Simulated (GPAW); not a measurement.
# 1T-PdSTe monolayer in an electric field

Wanted: the out-of-plane polarisability of 1T-PdSTe monolayer.

Program: GPAW 26.7.0. Level of theory: GPAW, PAW setups; layer in a repeated cell with vacuum, relaxation of atoms and in-plane cell, in the first sound run; inputs show where later runs differ. Results are calculated unless marked as measured.

### 1. The structure

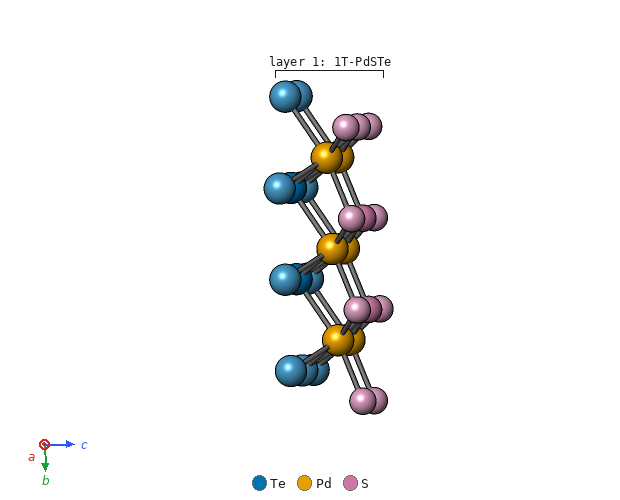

The starting structure, seen from the side, with the c axis across the page (tellurium blue, palladium orange, sulfur pink). 1×2×1 cells are drawn. Some periodic images of atoms are drawn too.

The cell holds 3 atoms: 1 Te, 1 Pd and 1 S. Its edges and angles: a = 3.790 Å, b = 3.790 Å, c = 20.391 Å, α = 90.0°, β = 90.0°, γ = 120.0°. Vacuum lies along c.

### 2. Relaxation

Forces are removed first; all later runs use this geometry.

File run.py:

```python
import json
import numpy as np
from ase import Atoms
from ase.filters import FrechetCellFilter
from ase.optimize import BFGS
from gpaw import GPAW, PW

slab = Atoms(
    ['Te', 'Pd', 'S'],
    positions=[
        [1.89500, 1.09408, 9.00000],
        [0.00000, 0.00000, 10.49659],
        [-0.00000, 2.18816, 11.39101]],
    cell=[[3.79, 0.0, 0.0], [-1.895, 3.28224, 0.0], [0.0, 0.0, 20.391]],
    pbc=[True, True, True])

slab.calc = GPAW(mode=PW(600), xc='PBE', kpts={'size': (9, 9, 1), 'gamma': True},
                 occupations={'name': 'fermi-dirac', 'width': 0.05}, nbands='160%',
                 convergence={'density': 1e-05}, maxiter=200,
                 symmetry={'tolerance': 1e-3}, txt='slab.txt')
result = {}
# The in-plane cell is free; stress needs a cell that repeats along all three vectors
path = []
opt = BFGS(FrechetCellFilter(slab, mask=[1, 1, 0, 0, 0, 1]), maxstep=0.2)
opt.attach(lambda: path.append((slab.get_potential_energy(), slab.positions.tolist(), slab.get_forces().tolist())))
result['relaxed'] = bool(opt.run(fmax=0.02, steps=45))
result['path'] = path
result['cell'] = slab.cell.tolist()
print('in-plane lattice', slab.cell.cellpar().round(4)[[0, 1, 5]])
energy = slab.get_potential_energy()
fermi = slab.calc.get_fermi_level()
v = slab.calc.get_electrostatic_potential().mean((0, 1)) - fermi
n = slab.calc.get_pseudo_density().mean((0, 1))
L = slab.cell[2, 2]
z = np.arange(len(v)) * L / len(v)
low, high = slab.positions[:, 2].min(), slab.positions[:, 2].max()
below, above = np.interp([low - 6.8, high + 6.8], z, v)
slopes = [np.interp(x, z, np.gradient(v, z)) for x in (low - 6.8, high + 6.8)]
eps = np.array([[slab.calc.get_eigenvalues(k, s) for k in range(len(slab.calc.get_ibz_k_points()))]
                for s in range(slab.calc.get_number_of_spins())]) - fermi
top, bottom = eps[eps < 0].max(), eps[eps > 0].min()
dipole = slab.get_dipole_moment()[2]
print(f'energy {energy:.4f} eV, Fermi level {fermi:.4f} eV, dipole {dipole:.5f} e A')
print(f'potential 6.8 A off the faces, from the Fermi level: lower {below:.4f} eV, upper {above:.4f} eV')
print(f'slope of the potential there: lower {slopes[0]:.5f}, upper {slopes[1]:.5f} eV/A')
print(f'nearest levels on the mesh: {top:.4f} and {bottom:.4f} eV')
print('magnetic moment', round(slab.get_magnetic_moment(), 3))
result.update(energy=energy, fermi=fermi, dipole=dipole, below=below, above=above, slopes=slopes, edges=[top, bottom],
              z=z.tolist(), v=v.tolist(), n=n.tolist(), positions=slab.positions.tolist(),
              forces=slab.get_forces(apply_constraint=False).tolist(), moments=slab.get_magnetic_moments().tolist())
json.dump(result, open('result.json', 'w'))
```

Started as:

```sh
$ OMP_NUM_THREADS=1 OPENBLAS_NUM_THREADS=1 python run.py
```

The log of the run:

```text
Step          Energy          fmax
BFGS:    0      -11.335686        2.018243
BFGS:    1      -11.455077        1.572839
BFGS:    2      -11.618222        0.169064
BFGS:    3      -11.619301        0.153039
BFGS:    4      -11.624905        0.182707
BFGS:    5      -11.628252        0.156419
BFGS:    6      -11.629882        0.080506
BFGS:    7      -11.630078        0.030719
BFGS:    8      -11.630123        0.015562
in-plane lattice [  3.8002   3.8002 120.    ]
energy -11.6298 eV, Fermi level -2.0804 eV, dipole -0.13465 e A
potential 6.8 A off the faces, from the Fermi level: lower 4.9837 eV, upper 5.3816 eV
slope of the potential there: lower -0.09526, upper -0.09537 eV/A
nearest levels on the mesh: -0.2409 and 0.2159 eV
magnetic moment 0.0
```

Elapsed: 5.7 min, on 1 thread of AMD EPYC 9R14 (Zen 4), shared host; peak memory 0.52 GiB.

This step gave:

```
dipole along the normal                    : -0.1347 e·Å
levels nearest the Fermi level on the mesh : -0.2409, 0.2159 eV from the Fermi level
```

Electrostatic potential energy of an electron (without an applied field's), less the Fermi level, planar mean against z:

| z (Å) | electrostatic potential energy of an electron (without an applied field's), less the Fermi level, planar mean (eV) |
| --- | --- |
| 0 | 5.19 |
| 2 | 5.00 |
| 4 | 4.81 |
| 6 | 4.60 |
| 8 | 0.295 |
| 10 | -8.51 |
| 12 | -2.66 |
| 14 | 5.77 |
| 16 | 5.61 |
| 18 | 5.42 |
| 20 | 5.23 |

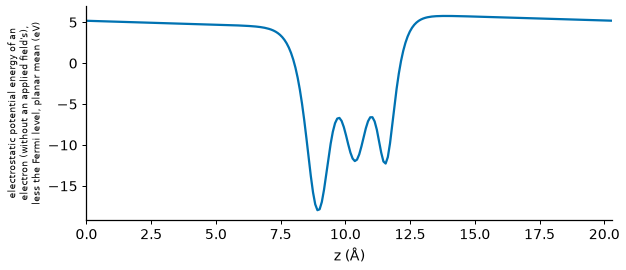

Electrostatic potential energy of an electron (without an applied field's), less the Fermi level, planar mean against z.

Table of pseudo valence density, planar mean by z:

| z (Å) | pseudo valence density, planar mean (e/Å³) |
| --- | --- |
| 5 | 5.4e-5 |
| 6 | 7.7e-4 |
| 7 | 0.0115 |
| 8 | 0.148 |
| 9 | 0.118 |
| 10 | 0.802 |
| 11 | 0.540 |
| 12 | 0.277 |
| 13 | 0.0233 |
| 14 | 0.00109 |
| 15 | 6.1e-5 |

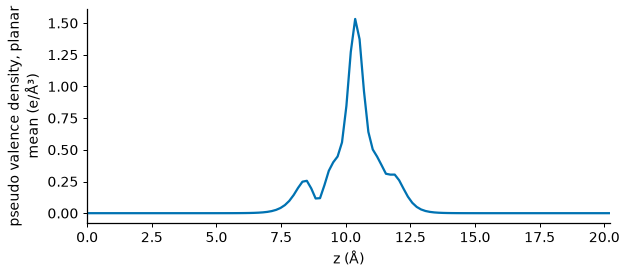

Pseudo valence density, planar mean, plotted against z.

The relaxation lowered the energy of the cell by 0.299 eV (energies extrapolated to zero smearing; the optimiser's log prints free energies). The largest force left on a free atom is 0.016 eV/Å.

### 3. The slab's potential

With the geometry fixed, the planar mean of the potential gives the vacuum level on each side.

This step: GPAW, PAW setups; slab in vacuum (GPAW 26.7.0).

The cell differs from the one that the last finished run ended in (c 20.391 → 20.617 Å).

run.py: that of step 2 with these lines changed.

```diff
@@ -3,4 +3,2 @@
 from ase import Atoms
-from ase.filters import FrechetCellFilter
-from ase.optimize import BFGS
 from gpaw import GPAW, PW
@@ -10,21 +8,14 @@
     positions=[
-        [1.89500, 1.09408, 9.00000],
-        [0.00000, 0.00000, 10.49659],
-        [-0.00000, 2.18816, 11.39101]],
-    cell=[[3.79, 0.0, 0.0], [-1.895, 3.28224, 0.0], [0.0, 0.0, 20.391]],
-    pbc=[True, True, True])
+        [1.90011, 1.09703, 9.00000],
+        [-0.00000, 0.00000, 10.44199],
+        [0.00000, 2.19406, 11.61726]],
+    cell=[[3.80021, 0.0, 0.0], [-1.90011, 3.29109, 0.0], [0.0, 0.0, 20.6173]],
+    pbc=[True, True, False])
 
-slab.calc = GPAW(mode=PW(600), xc='PBE', kpts={'size': (9, 9, 1), 'gamma': True},
+slab.calc = GPAW(mode=PW(400), xc='PBE', kpts={'size': (9, 9, 1), 'gamma': True},
                  occupations={'name': 'fermi-dirac', 'width': 0.05}, nbands='160%',
                  convergence={'density': 1e-05}, maxiter=200,
+                 poissonsolver={'dipolelayer': 'xy'},
                  symmetry={'tolerance': 1e-3}, txt='slab.txt')
 result = {}
-# The in-plane cell is free; stress needs a cell that repeats along all three vectors
-path = []
-opt = BFGS(FrechetCellFilter(slab, mask=[1, 1, 0, 0, 0, 1]), maxstep=0.2)
-opt.attach(lambda: path.append((slab.get_potential_energy(), slab.positions.tolist(), slab.get_forces().tolist())))
-result['relaxed'] = bool(opt.run(fmax=0.02, steps=45))
-result['path'] = path
-result['cell'] = slab.cell.tolist()
-print('in-plane lattice', slab.cell.cellpar().round(4)[[0, 1, 5]])
 energy = slab.get_potential_energy()
```

The log of the run:

```text
energy -11.5620 eV, Fermi level -2.1286 eV, dipole -0.10188 e A
potential 6.8 A off the faces, from the Fermi level: lower 4.4684 eV, upper 5.9365 eV
slope of the potential there: lower 0.00005, upper -0.00007 eV/A
nearest levels on the mesh: -0.2405 and 0.2142 eV
magnetic moment 0.0
```

It took 28 s on 1 thread; peak memory 0.21 GiB.

Numbers from this step:

| Quantity | Value |
| --- | --- |
| dipole along the normal | -0.1019 e·Å |
| levels nearest the Fermi level on the mesh | -0.2405, 0.2142 eV from the Fermi level |
| upper work function | 5.936 eV |
| lower work function | 4.468 eV |
| upper ionisation energy | 6.177 eV |

Table of electrostatic potential energy of an electron (without an applied field's), less the Fermi level, planar mean by z:

| z (Å) | electrostatic potential energy of an electron (without an applied field's), less the Fermi level, planar mean (eV) |
| --- | --- |
| 0 | 5.20 |
| 2 | 4.47 |
| 4 | 4.47 |
| 6 | 4.45 |
| 8 | 0.839 |
| 10 | -7.85 |
| 12 | -4.03 |
| 14 | 5.91 |
| 16 | 5.94 |
| 18 | 5.94 |
| 20 | 5.94 |

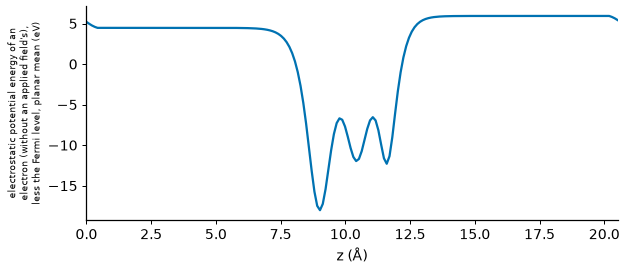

Electrostatic potential energy of an electron (without an applied field's), less the Fermi level, planar mean against z.

Pseudo valence density, planar mean against z:

| z (Å) | pseudo valence density, planar mean (e/Å³) |
| --- | --- |
| 4 | 4.3e-6 |
| 6 | 6.8e-4 |
| 8 | 0.132 |
| 10 | 0.720 |
| 12 | 0.292 |
| 14 | 0.00125 |
| 16 | 4.0e-6 |

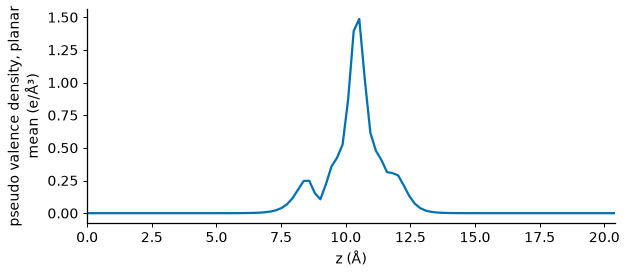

Pseudo valence density, planar mean, plotted against z.

The layer is gapped, so the Fermi level lies somewhere inside the gap, set by smearing and numerics, and these work functions are no property of the material; the band edges below the vacuum level are. The potential is flat to 7.5e-5 eV/Å where it is read, so the vacuum is wide enough.

### 4. Field on

A uniform field along the normal polarises the slab; the atoms stay fixed, so this is the electronic response alone.

run.py: that of step 3 with these lines changed.

```diff
@@ -4,2 +4,3 @@
 from gpaw import GPAW, PW
+from gpaw.external import ConstantElectricField
 
@@ -18,2 +19,3 @@
                  poissonsolver={'dipolelayer': 'xy'},
+                 external=ConstantElectricField(-0.2, [0, 0, 1]),
                  symmetry={'tolerance': 1e-3}, txt='slab.txt')
```

The log of the run:

```text
energy -11.5893 eV, Fermi level -2.0998 eV, dipole -0.17064 e A
potential 6.8 A off the faces, from the Fermi level: lower 3.9292 eV, upper 6.3981 eV
slope of the potential there: lower 0.00004, upper -0.00006 eV/A
nearest levels on the mesh: -0.2421 and 0.2181 eV
magnetic moment 0.0
```

The job ended after 88 s (1 thread; peak memory 0.31 GiB).

Numbers from this step:

| Quantity | Value |
| --- | --- |
| dipole along the normal | -0.1706 e·Å |
| levels nearest the Fermi level on the mesh | -0.2421, 0.2181 eV from the Fermi level |
| potential below the slab, the applied field's own ramp left out | 3.929 eV from the Fermi level |
| potential above the slab, the applied field's own ramp left out | 6.398 eV from the Fermi level |

Table of electrostatic potential energy of an electron (without an applied field's), less the Fermi level, planar mean by z:

| z (Å) | electrostatic potential energy of an electron (without an applied field's), less the Fermi level, planar mean (eV) |
| --- | --- |
| 0 | 5.16 |
| 1 | 3.93 |
| 2 | 3.93 |
| 3 | 3.93 |
| 4 | 3.93 |
| 5 | 3.93 |
| 6 | 3.91 |
| 7 | 3.70 |
| 8 | 0.407 |
| 9 | -18.2 |
| 10 | -7.92 |
| 11 | -6.63 |
| 12 | -3.71 |
| 13 | 5.86 |
| 14 | 6.37 |
| 15 | 6.40 |
| 16 | 6.40 |
| 17 | 6.40 |
| 18 | 6.40 |
| 19 | 6.40 |
| 20 | 6.40 |

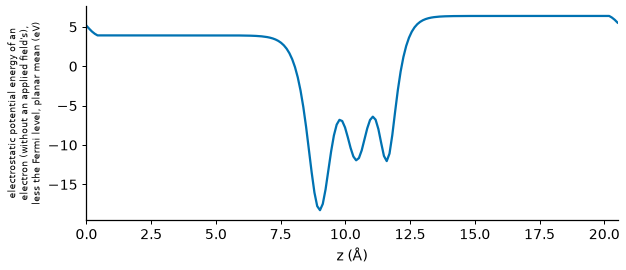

Electrostatic potential energy of an electron (without an applied field's), less the Fermi level, planar mean, plotted against z.

The dipole is now -0.171 e Å, against -0.10 in the run without a field.

### 5. In a field

run.py: that of step 4 with these lines changed.

```diff
@@ -19,3 +19,3 @@
                  poissonsolver={'dipolelayer': 'xy'},
-                 external=ConstantElectricField(-0.2, [0, 0, 1]),
+                 external=ConstantElectricField(-0.1, [0, 0, 1]),
                  symmetry={'tolerance': 1e-3}, txt='slab.txt')
```

The log of the run:

```text
energy -11.5739 eV, Fermi level -2.1137 eV, dipole -0.13608 e A
potential 6.8 A off the faces, from the Fermi level: lower 4.1979 eV, upper 6.1667 eV
slope of the potential there: lower 0.00004, upper -0.00006 eV/A
nearest levels on the mesh: -0.2413 and 0.2161 eV
magnetic moment 0.0
```

Run time: 89 s. Hardware: 1 thread; peak memory 0.31 GiB.

Numbers from this step:

- dipole along the normal: -0.1361 e·Å
- levels nearest the Fermi level on the mesh: -0.2413, 0.2161 eV from the Fermi level
- potential below the slab, the applied field's own ramp left out: 4.198 eV from the Fermi level
- potential above the slab, the applied field's own ramp left out: 6.167 eV from the Fermi level

Table of electrostatic potential energy of an electron (without an applied field's), less the Fermi level, planar mean by z:

| z (Å) | electrostatic potential energy of an electron (without an applied field's), less the Fermi level, planar mean (eV) |
| --- | --- |
| 0 | 5.18 |
| 2 | 4.20 |
| 4 | 4.20 |
| 6 | 4.18 |
| 8 | 0.623 |
| 10 | -7.89 |
| 12 | -3.87 |
| 14 | 6.14 |
| 16 | 6.17 |
| 18 | 6.17 |
| 20 | 6.17 |

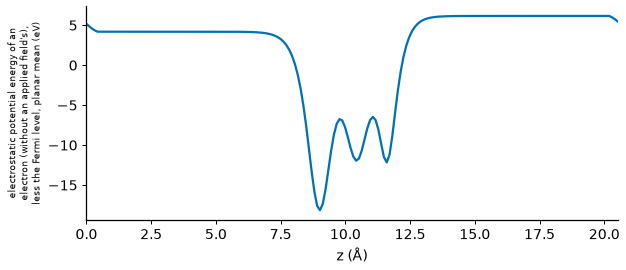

Electrostatic potential energy of an electron (without an applied field's), less the Fermi level, planar mean, plotted against z.

The dipole is now -0.136 e Å, against -0.10 in the run without a field.

### 6. In a field

run.py: that of step 5 with these lines changed.

```diff
@@ -19,3 +19,3 @@
                  poissonsolver={'dipolelayer': 'xy'},
-                 external=ConstantElectricField(-0.1, [0, 0, 1]),
+                 external=ConstantElectricField(-0.05, [0, 0, 1]),
                  symmetry={'tolerance': 1e-3}, txt='slab.txt')
```

The log of the run:

```text
energy -11.5675 eV, Fermi level -2.1211 eV, dipole -0.11878 e A
potential 6.8 A off the faces, from the Fermi level: lower 4.3330 eV, upper 6.0516 eV
slope of the potential there: lower 0.00004, upper -0.00006 eV/A
nearest levels on the mesh: -0.2409 and 0.2151 eV
magnetic moment 0.0
```

Run time: 87 s. Hardware: 1 thread; peak memory 0.31 GiB.

### 7. Field on

run.py: that of step 6 with these lines changed.

```diff
@@ -19,3 +19,3 @@
                  poissonsolver={'dipolelayer': 'xy'},
-                 external=ConstantElectricField(-0.05, [0, 0, 1]),
+                 external=ConstantElectricField(0.05, [0, 0, 1]),
                  symmetry={'tolerance': 1e-3}, txt='slab.txt')
```

The log of the run:

```text
energy -11.5574 eV, Fermi level -2.1368 eV, dipole -0.08413 e A
potential 6.8 A off the faces, from the Fermi level: lower 4.6048 eV, upper 5.8222 eV
slope of the potential there: lower 0.00004, upper -0.00006 eV/A
nearest levels on the mesh: -0.2401 and 0.2132 eV
magnetic moment 0.0
```

Run time: 90 s. Hardware: 1 thread; peak memory 0.31 GiB.

### 8. In a field

run.py: that of step 7 with these lines changed.

```diff
@@ -19,3 +19,3 @@
                  poissonsolver={'dipolelayer': 'xy'},
-                 external=ConstantElectricField(0.05, [0, 0, 1]),
+                 external=ConstantElectricField(0.1, [0, 0, 1]),
                  symmetry={'tolerance': 1e-3}, txt='slab.txt')
```

The log of the run:

```text
energy -11.5536 eV, Fermi level -2.1451 eV, dipole -0.06679 e A
potential 6.8 A off the faces, from the Fermi level: lower 4.7416 eV, upper 5.7080 eV
slope of the potential there: lower 0.00004, upper -0.00006 eV/A
nearest levels on the mesh: -0.2397 and 0.2122 eV
magnetic moment 0.0
```

Elapsed: 92 s, on 1 thread; peak memory 0.31 GiB.

Electrostatic potential energy of an electron (without an applied field's), less the Fermi level, planar mean against z:

| z (Å) | electrostatic potential energy of an electron (without an applied field's), less the Fermi level, planar mean (eV) |
| --- | --- |
| 0 | 5.22 |
| 2 | 4.74 |
| 4 | 4.74 |
| 6 | 4.72 |
| 8 | 1.06 |
| 10 | -7.82 |
| 12 | -4.19 |
| 14 | 5.68 |
| 16 | 5.71 |
| 18 | 5.71 |
| 20 | 5.71 |

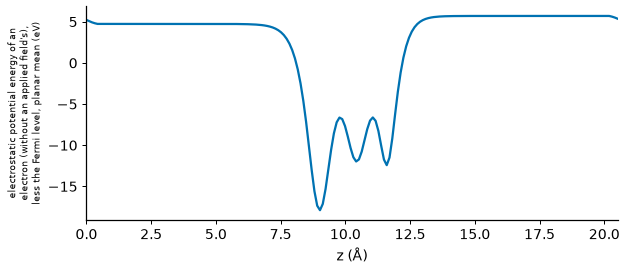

Electrostatic potential energy of an electron (without an applied field's), less the Fermi level, planar mean against z.

The dipole is now -0.0668 e Å, against -0.10 in the run without a field.

### 9. In a field

run.py: that of step 8 with these lines changed.

```diff
@@ -19,3 +19,3 @@
                  poissonsolver={'dipolelayer': 'xy'},
-                 external=ConstantElectricField(0.1, [0, 0, 1]),
+                 external=ConstantElectricField(0.2, [0, 0, 1]),
                  symmetry={'tolerance': 1e-3}, txt='slab.txt')
```

The log of the run:

```text
energy -11.5487 eV, Fermi level -2.1626 eV, dipole -0.03202 e A
potential 6.8 A off the faces, from the Fermi level: lower 5.0171 eV, upper 5.4804 eV
slope of the potential there: lower 0.00003, upper -0.00006 eV/A
nearest levels on the mesh: -0.2391 and 0.2103 eV
magnetic moment 0.0
```

Elapsed: 99 s, on 1 thread; peak memory 0.31 GiB.

Table of electrostatic potential energy of an electron (without an applied field's), less the Fermi level, planar mean by z:

| z (Å) | electrostatic potential energy of an electron (without an applied field's), less the Fermi level, planar mean (eV) |
| --- | --- |
| 0 | 5.25 |
| 2 | 5.02 |
| 4 | 5.02 |
| 6 | 4.99 |
| 8 | 1.27 |
| 10 | -7.79 |
| 12 | -4.35 |
| 14 | 5.46 |
| 16 | 5.48 |
| 18 | 5.48 |
| 20 | 5.48 |

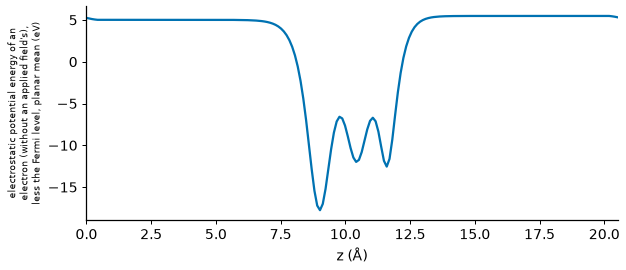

Electrostatic potential energy of an electron (without an applied field's), less the Fermi level, planar mean, plotted against z.

The dipole is now -0.0320 e Å, against -0.10 in the run without a field.

(Continued in part 2 of 2.)

[Logs are printed without paths, hosts, clocks, repeated set-up lines and the standing remarks that a program may print on its own settings, such as how far it seeks lower states.]

[Hosts, paths, dates, database ids (printed as entryN), source tags and the programs' standing remarks are cut or masked in the printed files.]
